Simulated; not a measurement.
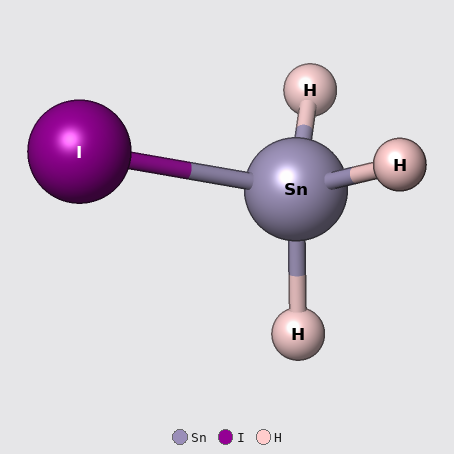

Starting geometry of the run.

The calculation was set up as follows.

```yaml
crystal:
  periodic: [false, false, false]
  atoms:
    - {symbol: Sn, position_ang: [-0.180591, 0.084857, -0.111417]}
    - {symbol: I, position_ang: [1.964389, -1.035736, 1.049543]}
    - {symbol: H, position_ang: [-1.407110, 0.147481, 1.065308]}
    - {symbol: H, position_ang: [-0.612309, -0.908888, -1.422538]}
    - {symbol: H, position_ang: [0.285519, 1.638784, -0.622295]}
basis:
  gaussian: {orbitals: def2-SVP}
hamiltonian: {xc: {name: r2SCAN}}
md: {timestep: 1 fs, n_steps: 50, ensemble: nve, temperature: 1500, initial_velocities: maxwell_boltzmann, seed: 912}
```

Command:

```sh
dft run in.yaml --threads 4 --pin off --events-out ev --progress --plain --max-ram 10444MiB
```

What the program printed (its end):

```
mean field -13986.36520560 eV, -513.9894410070 hartree, gradient 1.6e-5 eV, S^2 0.000000; 0 other end points of the search recorded, 0 dependent functions left out
the calculation of the forces begins
reference -13986.36521551 eV, -513.9894413710 hartree; 25, 25 occupied and 42, 42 virtual orbitals, 781 factors
md step    49: t =    49.00 fs  T =   387.1 K  F+E_penalty+E_count = -13986.36520560 eV  E_kin = 0.150094 eV  conserved = -13986.21511136 eV  (25 SCF iters)
these checks for a lower state are left out or cut short: starts, cluster_reference, orbital_swaps, neighbouring_geometries, increment
781 factors; their error is unknown
mean field -13986.40335409 eV, -513.9908429379 hartree, gradient 1.5e-5 eV, S^2 0.000000; 0 other end points of the search recorded, 0 dependent functions left out
the calculation of the forces begins
reference -13986.40336398 eV, -513.9908433015 hartree; 25, 25 occupied and 42, 42 virtual orbitals, 781 factors
781 factors; their error is unknown
mean field -13986.40335409 eV, -513.9908429379 hartree, gradient 1.5e-5 eV, S^2 0.000000; 1 other end points of the search recorded, 0 dependent functions left out
the calculation of the forces begins
reference -13986.40336398 eV, -513.9908433015 hartree; 25, 25 occupied and 42, 42 virtual orbitals, 781 factors
md step    50: t =    50.00 fs  T =   482.8 K  F+E_penalty+E_count = -13986.40335409 eV  E_kin = 0.187210 eV  conserved = -13986.21614426 eV  (24 SCF iters)
Total energy: -13986.40336398 eV, -513.9908433015 hartree
Atom 0 at    -0.202381     0.087796    -0.119002 Å, force     1.801241     1.718832    -0.196316 eV/Å
Atom 1 at     1.982359    -1.041297     1.057193 Å, force    -0.264910    -0.378228     0.094536 eV/Å
Atom 2 at    -1.539371     0.333295     0.866867 Å, force    -0.197088     0.074351     0.481090 eV/Å
Atom 3 at    -0.760841    -0.705681    -1.490757 Å, force     0.086303    -0.284748    -0.402304 eV/Å
Atom 4 at     0.870092     1.603760    -0.425504 Å, force    -1.425546    -1.130207     0.022995 eV/Å
Dipole moment:    -0.441083     0.132589    -0.194523 e Å
```

The calculation finished and met its thresholds.

The run behind this (5 atoms in its input) took 51 s on 4 threads of Arm Neoverse V1. The host was shared, so the time is rough. The program was a development build.
